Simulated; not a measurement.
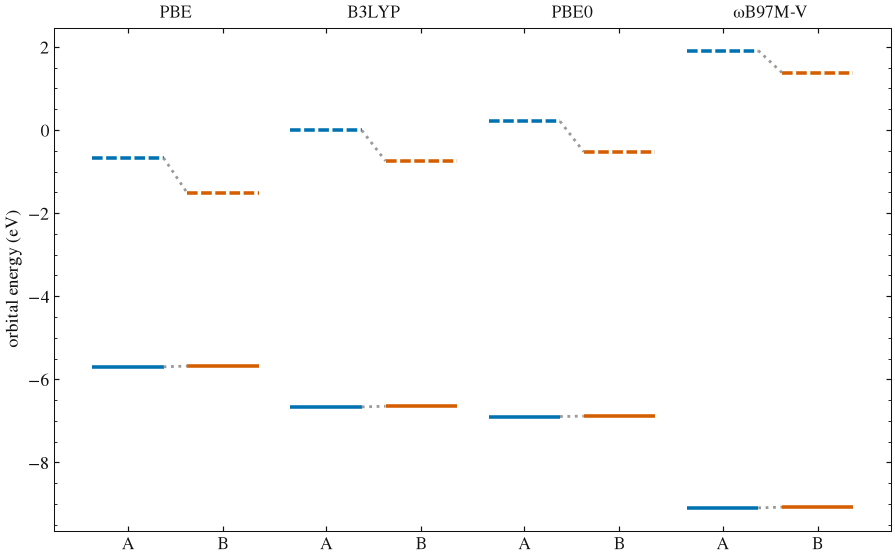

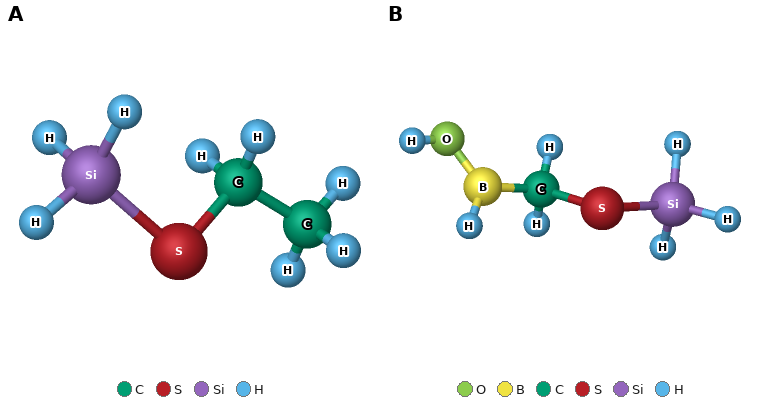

One change: A, C₂H₈SSi (SMILES CCS[SiH3]), becomes B, CH₇BOSSi (SMILES OBCS[SiH3]). CH₃ on C is replaced by BH₂O (bound through B). HOMO (solid) and LUMO (dashed) computed in def2-TZVPP at PBE0-D4/def2-TZVP geometries, both minima by their frequencies, gas phase. Empty levels above zero depend strongly on the basis.

Question: What does the change do to HOMO and LUMO?

Answer: PBE: the HOMO rises by 0.02 eV, the LUMO falls by 0.85 eV, and the separation goes from 5.03 to 4.16 eV. B3LYP: the HOMO rises by 0.02 eV, the LUMO falls by 0.74 eV, and the separation goes from 6.66 to 5.90 eV. PBE0: the HOMO hardly moves, the LUMO falls by 0.74 eV, and the separation goes from 7.11 to 6.36 eV. ωB97M-V: the HOMO rises by 0.02 eV, the LUMO falls by 0.53 eV, and the separation goes from 11.01 to 10.46 eV.

Question: Do the functionals agree on the effect?

Answer: They agree on the direction for both levels; the HOMO shift lies between 0.01 and 0.02 eV and the LUMO shift between −0.85 and −0.53 eV, while the separations themselves differ by up to 6.3 eV between functionals.

Note: one conformer of each flexible molecule.
